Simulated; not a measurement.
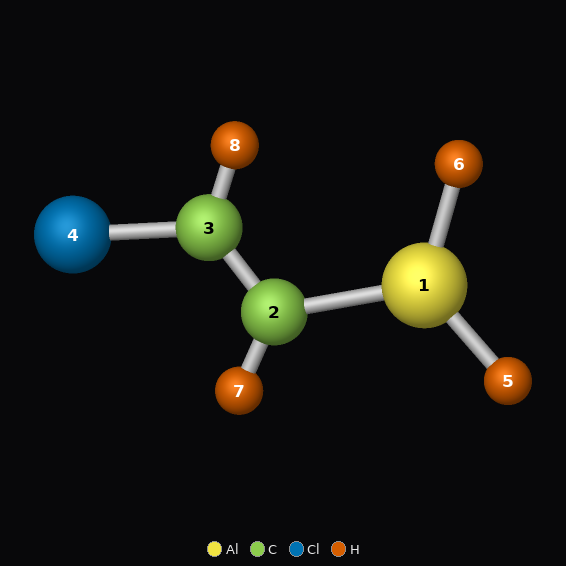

The computed structure is the end point of a PBE0-D4/def2-TZVP optimisation. No frequency run is at hand to confirm it as a minimum.

### How are the neighbours of atom 3 arranged?

C3 has 3 neighbours (C2 at 1.33, Cl4 at 1.73, H8 at 1.09 Å); the arrangement is trigonal planar.

### How are the neighbours of atom 2 arranged?

C2 has 3 neighbours (Al1 at 1.94, C3 at 1.33, H7 at 1.09 Å); the arrangement is trigonal planar.

### What is the geometry at Al1?

Al1 has 3 neighbours (C2 at 1.94, H5 at 1.58, H6 at 1.59 Å); the arrangement is trigonal planar.

### What is the dihedral angle Al1–C2–C3–Cl4?

180° in size, that is anti.

Time and hardware: the PBE0-D4/def2-TZVP run behind this (8 atoms in its input) took 33 s of wall time on 2 threads of Arm Neoverse V1. The host was shared, and the program was a development build.
